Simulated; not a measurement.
**Geometry relaxation of CH$_{7}$ClOSi**

System: CH$_{7}$ClOSi.
Method: UKS B3LYP/6-31G*.

The input holds or restrains some coordinates. It belongs to a series of runs on one base structure; here: pulled along the bonds that form and break, towards end B. Figures and captions count atoms from 1; the log counts them from 0 in places.

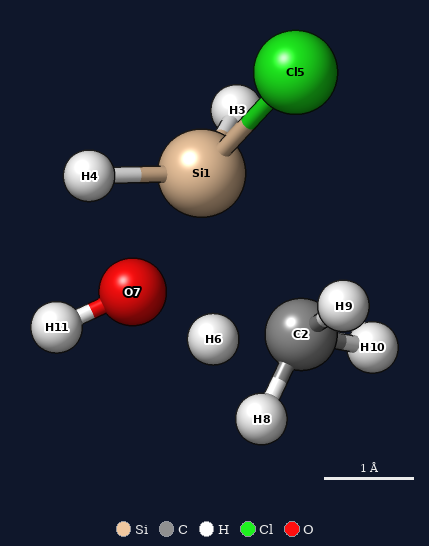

**Figure 1.** The starting structure (ball-and-stick view, seen at a tilt; atoms are numbered from 1 in the order of the input). Bond lengths as drawn: Cl–Si 2.09 Å, C–H 1.09 Å, H–O 0.96 Å and H–Si 1.45 Å.

Summary

- outcome: converged under the restraints of the input
- total energy: −23600.5281 eV
- mean-field energy: −23600.5281 eV
- largest force (length of the vector) at the end, held atoms and coordinates included: 1.685 eV/Å
- hardware: 2 threads of AMD EPYC (Zen 5), 16 GiB of memory available, shared host
- wall time: 19 s (CPU time 36 s)
- peak memory: 0.26 GiB

Input
```yaml
crystal:
  periodic: [false, false, false]
  atoms:
    - { symbol: Si, position_ang: [-0.4041, 0.3315, -0.9285] }
    - { symbol: C, position_ang: [0.3246, -0.9912, 0.6332] }
    - { symbol: H, position_ang: [-1.8044, 0.6717, -0.7815] }
    - { symbol: H, position_ang: [0.6834, 1.0674, -1.5546] }
    - { symbol: Cl, position_ang: [-0.6151, -1.1621, -2.3754] }
    - { symbol: H, position_ang: [0.16, 0.3524, 0.9883] }
    - { symbol: O, position_ang: [-0.1952, 1.5488, 0.7332] }
    - { symbol: H, position_ang: [1.2643, -0.8438, 1.1729] }
    - { symbol: H, position_ang: [0.5386, -1.8334, -0.0212] }
    - { symbol: H, position_ang: [-0.4526, -1.3395, 1.3097] }
    - { symbol: H, position_ang: [0.5005, 2.1982, 0.8239] }
magnetization:
  spin_polarized: true
basis:
  gaussian: { orbitals: "6-31G*" }
hamiltonian:
  xc: b3lyp
relax:
  f_tol: 0.15
  max_steps: 25
  restrain:
    - { distance: [0, 6], at: 1.77, k: 30.0 }
    - { distance: [5, 1], at: 1.07, k: 30.0 }
    - { distance: [0, 1], at: 3.17, k: 30.0 }
    - { distance: [5, 6], at: 2.27, k: 30.0 }
```

Launch command:
```bash
dft run input.yaml --threads 2 --pin off --max-ram 3072MiB --backend cpu --events-out ev --progress --plain --runs-dir out
```

What the program printed
```
The last accepted step is kept in [file] (removed where the run ends without a failure and the disk answers)
Engine: dft, x86_64-unknown-linux-gnu
Functional definition: B3LYP
  parameter a0 = 0.2
  parameter ax = 0.72
  parameter ac = 0.81
  exchange = (1 - a0 - ax)*slater_x + ax*b88_x + a0*exact_x
  correlation = (1 - ac)*vwn_rpa_c + ac*lyp_c
901 factors; integrals over basis functions are off by at most 6.2e-4 eV
mean field evaluation 1: about -23590.9029 eV, gradient 4.1e1 eV
mean field evaluation 2: about -23582.1840 eV, gradient 6.2e1 eV
mean field evaluation 4: about -23597.5133 eV, gradient 2.6e0 eV
mean field evaluation 8: about -23597.5605 eV, gradient 2.5e-2 eV
mean field -23597.56047594 eV, -867.1943524897 hartree, gradient 4.7e-5 eV, S^2 0.000000; 0 other end points of the search recorded, 0 dependent functions left out
the calculation of the forces begins
reference -23597.56070355 eV, -867.1943608544 hartree; 26, 26 occupied and 56, 56 virtual orbitals, 901 factors
relax step   1: F+E_penalty+E_count = -23597.56047594 eV  Δ(F+E_penalty+E_count) = +0.000e0 eV  max|allowed force component| = 2.911e0 eV/Å  E_restraint = 32.79481744 eV  max|allowed force component, restraints' pulls added| = 3.465e1 eV/Å  Δτ_max = 0.0000 Å  (27 SCF iters, accepted)
  distance Si 0 - O 6 = 2.0704 Å
  distance H 5 - C 1 = 1.3994 Å
  distance Si 0 - C 1 = 2.1724 Å
  distance H 5 - O 6 = 1.2738 Å
these checks for a lower state are left out or cut short: starts, cluster_reference, orbital_swaps, neighbouring_geometries, increment
901 factors; integrals over basis functions are off by at most 6.1e-4 eV
mean field evaluation 16: about -23595.5426 eV, gradient 9.9e0 eV
mean field -23596.68914861 eV, -867.1623318009 hartree, gradient 8.4e-6 eV, S^2 0.000000; 0 other end points of the search recorded, 0 dependent functions left out
[... from here on the field's lines of each further geometry are left out, up to the last ...]
relax step   2: F+E_penalty+E_count = -23596.68914861 eV  Δ(F+E_penalty+E_count) = +8.713e-1 eV  max|allowed force component| = 2.844e0 eV/Å  E_restraint = 15.42742549 eV  max|allowed force component, restraints' pulls added| = 2.512e1 eV/Å  Δτ_max = 0.1949 Å  (34 SCF iters, accepted)
relax step   3: F+E_penalty+E_count = -23596.75450767 eV  Δ(F+E_penalty+E_count) = -6.536e-2 eV  max|allowed force component| = 3.004e0 eV/Å  E_restraint = 4.93070118 eV  max|allowed force component, restraints' pulls added| = 1.186e1 eV/Å  Δτ_max = 0.1949 Å  (33 SCF iters, accepted)
relax step   4: F+E_penalty+E_count = -23597.70669575 eV  Δ(F+E_penalty+E_count) = -9.522e-1 eV  max|allowed force component| = 2.332e0 eV/Å  E_restraint = 0.32160613 eV  max|allowed force component, restraints' pulls added| = 2.537e0 eV/Å  Δτ_max = 0.1913 Å  (31 SCF iters, accepted)
relax step   5: F+E_penalty+E_count = -23598.68207084 eV  Δ(F+E_penalty+E_count) = -9.754e-1 eV  max|allowed force component| = 1.194e0 eV/Å  E_restraint = 0.04088130 eV  max|allowed force component, restraints' pulls added| = 1.036e0 eV/Å  Δτ_max = 0.1949 Å  (29 SCF iters, accepted)
relax step   6: F+E_penalty+E_count = -23599.23651790 eV  Δ(F+E_penalty+E_count) = -5.544e-1 eV  max|allowed force component| = 8.668e-1 eV/Å  E_restraint = 0.03404148 eV  max|allowed force component, restraints' pulls added| = 8.668e-1 eV/Å  Δτ_max = 0.1951 Å  (29 SCF iters, accepted)
relax step   7: F+E_penalty+E_count = -23599.58421499 eV  Δ(F+E_penalty+E_count) = -3.477e-1 eV  max|allowed force component| = 1.351e0 eV/Å  E_restraint = 0.04267651 eV  max|allowed force component, restraints' pulls added| = 5.470e-1 eV/Å  Δτ_max = 0.1950 Å  (29 SCF iters, accepted)
relax step   8: F+E_penalty+E_count = -23599.80223969 eV  Δ(F+E_penalty+E_count) = -2.180e-1 eV  max|allowed force component| = 1.949e0 eV/Å  E_restraint = 0.07171939 eV  max|allowed force component, restraints' pulls added| = 3.060e-1 eV/Å  Δτ_max = 0.1949 Å  (30 SCF iters, accepted)
relax step   9: F+E_penalty+E_count = -23599.92113059 eV  Δ(F+E_penalty+E_count) = -1.189e-1 eV  max|allowed force component| = 2.030e0 eV/Å  E_restraint = 0.07932650 eV  max|allowed force component, restraints' pulls added| = 2.763e-1 eV/Å  Δτ_max = 0.1999 Å  (28 SCF iters, accepted)
relax step  10: F+E_penalty+E_count = -23600.08613771 eV  Δ(F+E_penalty+E_count) = -1.650e-1 eV  max|allowed force component| = 2.098e0 eV/Å  E_restraint = 0.12189967 eV  max|allowed force component, restraints' pulls added| = 6.402e-1 eV/Å  Δτ_max = 0.1941 Å  (27 SCF iters, accepted)
relax step  11: F+E_penalty+E_count = -23600.18831091 eV  Δ(F+E_penalty+E_count) = -1.022e-1 eV  max|allowed force component| = 1.668e0 eV/Å  E_restraint = 0.08765831 eV  max|allowed force component, restraints' pulls added| = 7.983e-1 eV/Å  Δτ_max = 0.1948 Å  (27 SCF iters, accepted)
relax step  12: F+E_penalty+E_count = -23600.29124230 eV  Δ(F+E_penalty+E_count) = -1.029e-1 eV  max|allowed force component| = 1.922e0 eV/Å  E_restraint = 0.05906066 eV  max|allowed force component, restraints' pulls added| = 5.635e-1 eV/Å  Δτ_max = 0.1953 Å  (28 SCF iters, accepted)
relax step  13: F+E_penalty+E_count = -23600.40363181 eV  Δ(F+E_penalty+E_count) = -1.124e-1 eV  max|allowed force component| = 1.594e0 eV/Å  E_restraint = 0.05204496 eV  max|allowed force component, restraints' pulls added| = 3.361e-1 eV/Å  Δτ_max = 0.1994 Å  (28 SCF iters, accepted)
relax step  14: F+E_penalty+E_count = -23600.47648851 eV  Δ(F+E_penalty+E_count) = -7.286e-2 eV  max|allowed force component| = 1.589e0 eV/Å  E_restraint = 0.05099128 eV  max|allowed force component, restraints' pulls added| = 2.264e-1 eV/Å  Δτ_max = 0.1958 Å  (29 SCF iters, accepted)
the calculation of the forces begins
reference -23600.52806117 eV, -867.3034092354 hartree; 26, 26 occupied and 56, 56 virtual orbitals, 901 factors
relax step  15: F+E_penalty+E_count = -23600.52782557 eV  Δ(F+E_penalty+E_count) = -5.134e-2 eV  max|allowed force component| = 1.656e0 eV/Å  E_restraint = 0.05460088 eV  max|allowed force component, restraints' pulls added| = 1.071e-1 eV/Å  Δτ_max = 0.2000 Å  (27 SCF iters, accepted)
  distance Si 0 - O 6 = 1.7148 Å
  distance H 5 - C 1 = 1.0795 Å
  distance Si 0 - C 1 = 3.1869 Å
  distance H 5 - O 6 = 2.2847 Å
901 factors; integrals over basis functions are off by at most 6.7e-4 eV
mean field evaluation 128: about -23600.5278 eV, gradient 6.7e-3 eV
```

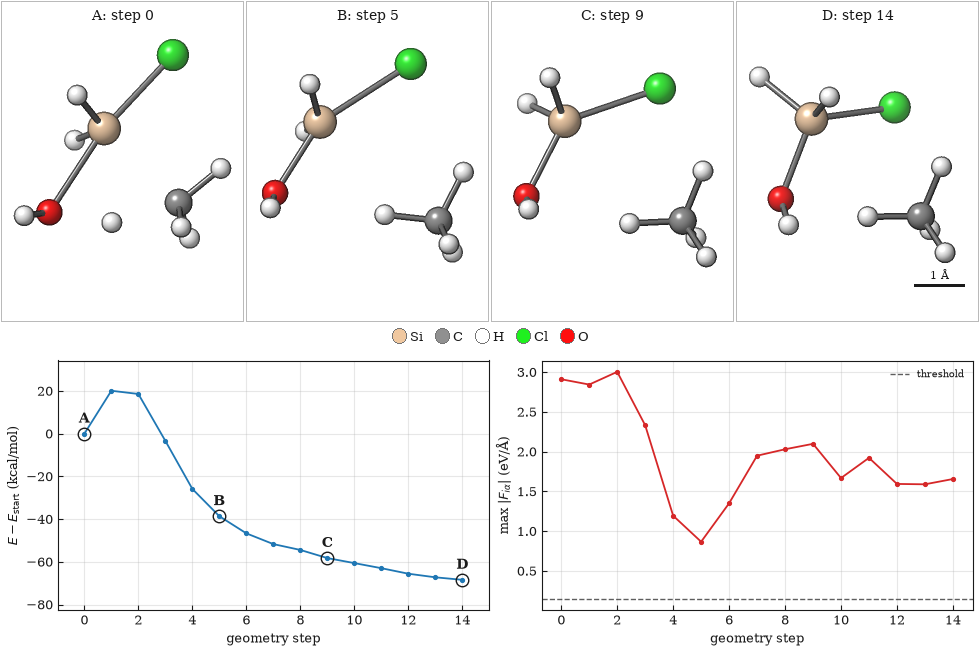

**Figure 2.** Frames of the restrained relaxation (ball-and-stick view, seen at a tilt) above the curves, on which the letters mark them (the first geometry is step 0 here and step 1 in the log).

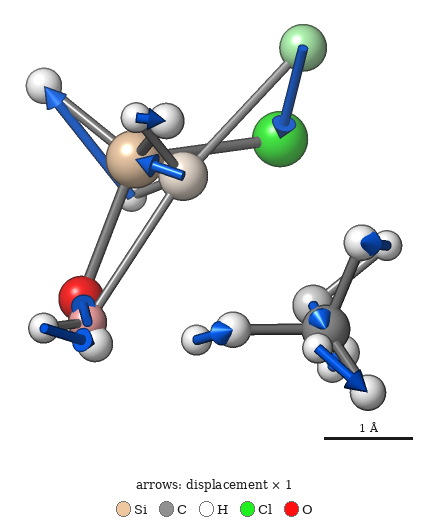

**Figure 3.** Start (faint) and end (solid) with the displacements as blue arrows, at true length (ball-and-stick view, seen at a tilt). The two geometries are laid on each other by the best rigid fit. Over 14 geometry steps the energy falls by 68.4 kcal/mol. The largest force component goes from 2.9 to 1.7 eV/Å. H3 moves most after the best rigid fit: 1.68 Å. By element the largest moves are H 1.68 Å, Cl 1.39 Å, O 0.79 Å, Si 0.62 Å, C 0.58 Å. Distances before and after: Si1–O7 2.070 → 1.715 Å, C2–H6 1.399 → 1.079 Å, Si1–H3 1.449 → 1.479 Å, O7–H11 0.956 → 0.964 Å. New bonds form: C2–H6 (1.40 → 1.08 Å). Among the angles that change: Cl5–Si1–O7 170.4° → 112.7°, H4–Si1–O7 88.4° → 111.6°, H3–Si1–O7 83.0° → 106.1°. (Atoms are counted from 1 in the order of the input.)

```
mean field -23600.52782557 eV, -867.3034005774 hartree, gradient 9.8e-6 eV, S^2 0.000000; 1 other end points of the search recorded, 0 dependent functions left out
the calculation of the forces begins
reference -23600.52806117 eV, -867.3034092354 hartree; 26, 26 occupied and 56, 56 virtual orbitals, 901 factors
Total energy: -23600.52806117 eV, -867.3034092354 hartree
Atom 0 at    -0.730033     0.848428    -1.123098 Å, force    -0.496854     0.819032     1.162211 eV/Å
Atom 1 at     0.836099    -1.050199     0.901500 Å, force     0.270265    -0.693826     0.396604 eV/Å
Atom 2 at    -1.508153     1.748231    -2.001573 Å, force     0.080375    -0.019005     0.028488 eV/Å
Atom 3 at     0.692298     0.732028    -1.518271 Å, force    -0.052788     0.013737    -0.026718 eV/Å
Atom 4 at    -1.635198    -1.013006    -1.350118 Å, force    -0.002069     0.090673    -0.027686 eV/Å
Atom 5 at     0.821766     0.029129     0.891345 Å, force     0.315402     0.054684     0.050305 eV/Å
Atom 6 at    -0.894766     1.475205     0.464519 Å, force    -0.153388    -0.271095    -1.655786 eV/Å
Atom 7 at     1.548559    -1.396602     1.656904 Å, force     0.002235     0.022423    -0.017983 eV/Å
Atom 8 at     1.129992    -1.437439    -0.075560 Å, force     0.025896     0.018658    -0.000230 eV/Å
Atom 9 at    -0.163808    -1.410087     1.148800 Å, force     0.033335    -0.037403     0.027328 eV/Å
Atom 10 at    -0.096755     1.474312     1.005554 Å, force    -0.022409     0.002121     0.063466 eV/Å
Dipole moment:     0.478986     0.168513     0.088329 e Å
```

Trajectory as extended XYZ (Å, eV, eV/Å), 10 of the 15 frames kept, from step=1 to step=15
```
11
Properties=species:S:1:pos:R:3:forces:R:3 step=1 energy=-23597.56048
Si   -0.4041    0.3315   -0.9285    0.7411  -0.4677   1.7170
C     0.3246   -0.9912    0.6332   -0.4110  -0.1177  -0.8947
H    -1.8044    0.6717   -0.7815   -0.4316   0.2062  -0.0668
H     0.6834    1.0674   -1.5546    0.2281   0.3521  -0.2314
Cl   -0.6151   -1.1621   -2.3754   -0.1202  -0.6848  -0.7208
H     0.1600    0.3524    0.9883   -0.4905   2.9105  -0.6740
O    -0.1952    1.5488    0.7332   -0.4107  -2.3540   0.6421
H     1.2643   -0.8438    1.1729    0.2007   0.0676   0.1968
H     0.5386   -1.8334   -0.0212    0.0707  -0.0807  -0.2081
H    -0.4526   -1.3395    1.3097   -0.1677  -0.1156   0.2571
H     0.5005    2.1982    0.8239    0.7912   0.2840  -0.0173
11
Properties=species:S:1:pos:R:3:forces:R:3 step=3 energy=-23596.75451
Si   -0.4910    0.6383   -1.0389    1.2336   0.2892   3.0037
C     0.4147   -1.1384    0.8581   -1.0869   0.9274  -2.0109
H    -1.8574    0.6897   -0.7861   -1.8817   0.2735  -0.1455
H     0.7127    1.0981   -1.5864    1.1601   0.7208  -1.2148
Cl   -0.6151   -1.1455   -2.3658    0.0523   0.6752   0.5243
H     0.2447   -0.0277    1.0034   -0.8775  -0.1315  -2.5825
O    -0.3126    1.7398    0.5267   -0.3769  -0.8049  -1.5178
H     1.3299   -0.8655    1.2340    2.8090  -1.3340   2.4117
H     0.5396   -1.8195   -0.0178   -0.1808   1.4186   0.2398
H    -0.4710   -1.3734    1.3635   -0.6093  -1.5314   1.9874
H     0.5055    2.2041    0.8093   -0.2419  -0.5028  -0.6952
11
Properties=species:S:1:pos:R:3:forces:R:3 step=4 energy=-23597.70670
Si   -0.5231    0.8242   -1.0615    0.6106  -0.2188   2.0005
C     0.4607   -1.2214    0.9646   -0.5190   0.1871  -2.3319
H    -1.9232    0.7035   -0.8006   -1.0123   0.3984  -0.4365
H     0.7517    1.1272   -1.6412    0.5207   0.5600  -0.8626
Cl   -0.6104   -1.0927   -2.3250    0.0685   0.9226   0.6501
H     0.2590   -0.1759    0.9545   -0.8765   1.4970  -1.7740
O    -0.3747    1.8504    0.3836    0.1845  -0.8035  -0.9515
H     1.4111   -0.9579    1.3304    1.5972  -1.6188   1.9231
H     0.5315   -1.7676   -0.0144   -0.0391   0.9240   0.8913
H    -0.4632   -1.4513    1.4410    0.0402  -1.4525   1.6556
H     0.4806    2.1616    0.7686   -0.5748  -0.3954  -0.7641
11
Properties=species:S:1:pos:R:3:forces:R:3 step=6 energy=-23599.23652
Si   -0.5569    0.8858   -1.0857   -0.0684   0.6182   0.4437
C     0.4926   -1.2460    1.0144    0.3150  -0.2833   0.3010
H    -2.0343    0.9072   -0.9859    0.1068   0.3897  -0.5184
H     0.6891    1.3062   -1.7832   -0.3880   0.2862  -0.2633
Cl   -0.5820   -1.0136   -2.1968    0.1052   0.3475   0.6006
H     0.2471   -0.2008    0.8499   -0.0359   0.1796   0.0270
O    -0.4251    1.8847    0.3180    0.8297  -0.7795  -0.2150
H     1.4676   -1.2479    1.5401   -0.5080  -0.2789  -0.0311
H     0.5698   -1.7761    0.0609    0.0707  -0.0040   0.2487
H    -0.3337   -1.6650    1.6108    0.4398  -0.0491  -0.0006
H     0.4656    2.1655    0.6576   -0.8668  -0.4265  -0.5927
11
Properties=species:S:1:pos:R:3:forces:R:3 step=7 energy=-23599.58421
Si   -0.5696    0.8971   -1.0887   -0.3323   1.3325   0.2191
C     0.5038   -1.2621    1.0150    0.5633  -0.7576   1.0682
H    -2.0496    1.0361   -1.1315    0.2941   0.2718  -0.3750
H     0.5965    1.4073   -1.8692   -0.4098   0.1866  -0.1138
Cl   -0.5399   -1.0270   -2.0376    0.0391   0.0864   0.3731
H     0.2691   -0.2163    0.8762   -0.0302   0.2580   0.0564
O    -0.4244    1.8591    0.3431   -0.2995  -1.3508  -0.8374
H     1.4605   -1.3241    1.5770   -0.4449  -0.0147  -0.2464
H     0.5910   -1.7895    0.0697    0.0707  -0.0503   0.0928
H    -0.2964   -1.7118    1.6274    0.2229   0.0928  -0.2077
H     0.4590    2.1310    0.6187    0.3267  -0.0548  -0.0293
11
Properties=species:S:1:pos:R:3:forces:R:3 step=9 energy=-23599.92113
Si   -0.6145    0.8862   -1.0945   -0.5961   2.0300  -0.1131
C     0.5682   -1.2489    1.0146    0.7372  -1.1151   1.2392
H    -2.0154    1.2800   -1.4032    0.2763  -0.0219  -0.1207
H     0.5118    1.4091   -1.9272   -0.1918  -0.0955   0.0930
Cl   -0.6819   -1.0974   -1.7739   -0.1851  -0.0098   0.0412
H     0.4103   -0.1876    0.9856   -0.1351   0.4622  -0.0430
O    -0.4870    1.7883    0.3713    0.0466  -1.2679  -0.8937
H     1.4465   -1.4290    1.6641   -0.2691  -0.0075  -0.1810
H     0.7478   -1.6780    0.0337    0.1299  -0.0083   0.2139
H    -0.3040   -1.7318    1.4863    0.1796   0.1495  -0.2351
H     0.4181    2.0091    0.6433    0.0076  -0.1157  -0.0008
11
Properties=species:S:1:pos:R:3:forces:R:3 step=10 energy=-23600.08614
Si   -0.6672    0.8794   -1.1002   -0.7811   2.0984  -0.2441
C     0.6362   -1.2087    1.0164    0.4462  -1.5101   1.4744
H    -2.0128    1.3810   -1.5331    0.4169  -0.1065   0.1357
H     0.4723    1.3582   -1.9310   -0.0095  -0.1479   0.1155
Cl   -0.8482   -1.1120   -1.7080   -0.1024  -0.0730   0.2438
H     0.5830   -0.1355    1.0368   -0.0688   0.3557  -0.0291
O    -0.5280    1.7376    0.3867    0.1928  -1.1995  -0.9180
H     1.3935   -1.5231    1.7837   -0.5236   0.2072  -0.5761
H     0.9265   -1.6027    0.0424    0.0759   0.0706   0.1805
H    -0.3469   -1.6441    1.3208    0.6402   0.3755  -0.3122
H     0.3915    1.8699    0.6855   -0.2865  -0.0705  -0.0704
11
Properties=species:S:1:pos:R:3:forces:R:3 step=12 energy=-23600.29124
Si   -0.7050    0.8506   -1.1134   -0.5958   1.9222   0.3824
C     0.7161   -1.1296    0.9750    0.4133  -1.1643   1.0740
H    -1.9161    1.5066   -1.6872    0.3372  -0.0182   0.0497
H     0.5650    1.1557   -1.8355   -0.1087  -0.1515   0.1549
Cl   -1.1575   -1.1221   -1.5431   -0.0772  -0.2748   0.1217
H     0.7726   -0.0565    1.0678    0.0358   0.1341  -0.0090
O    -0.6423    1.6003    0.4358   -0.2383  -0.8634  -1.4195
H     1.3325   -1.5675    1.7881   -0.2172   0.1647  -0.3437
H     1.1046   -1.4859    0.0211    0.0211   0.0717  -0.0127
H    -0.3217   -1.4746    1.1107    0.3750   0.2057  -0.0654
H     0.2518    1.7231    0.7807    0.0549  -0.0263   0.0676
11
Properties=species:S:1:pos:R:3:forces:R:3 step=13 energy=-23600.40363
Si   -0.7143    0.8499   -1.1230   -0.3973   1.4801   0.7875
C     0.7587   -1.0976    0.9466    0.3923  -1.0076   0.7817
H    -1.7930    1.5946   -1.8169    0.2123   0.0278   0.0041
H     0.6378    1.0277   -1.7311   -0.1740  -0.1238   0.1291
Cl   -1.3204   -1.1036   -1.4578   -0.0855  -0.1314   0.0540
H     0.8299   -0.0230    1.0057    0.1481   0.1105  -0.0075
O    -0.7417    1.5318    0.4571   -0.2583  -0.6131  -1.5939
H     1.3985   -1.5257    1.7366   -0.1122   0.0903  -0.1856
H     1.0991   -1.4776   -0.0186    0.0068   0.0870   0.0205
H    -0.2766   -1.4129    1.1260    0.2393   0.1118  -0.0343
H     0.1219    1.6362    0.8754    0.0286  -0.0317   0.0444
11
Properties=species:S:1:pos:R:3:forces:R:3 step=15 energy=-23600.52783
Si   -0.7300    0.8484   -1.1231   -0.4969   0.8190   1.1622
C     0.8361   -1.0502    0.9015    0.2703  -0.6938   0.3966
H    -1.5082    1.7482   -2.0016    0.0804  -0.0190   0.0285
H     0.6923    0.7320   -1.5183   -0.0528   0.0137  -0.0267
Cl   -1.6352   -1.0130   -1.3501   -0.0021   0.0907  -0.0277
H     0.8218    0.0291    0.8913    0.3154   0.0547   0.0503
O    -0.8948    1.4752    0.4645   -0.1534  -0.2711  -1.6558
H     1.5486   -1.3966    1.6569    0.0022   0.0224  -0.0180
H     1.1300   -1.4374   -0.0756    0.0259   0.0187  -0.0002
H    -0.1638   -1.4101    1.1488    0.0333  -0.0374   0.0273
H    -0.0968    1.4743    1.0056   -0.0224   0.0021   0.0635
```
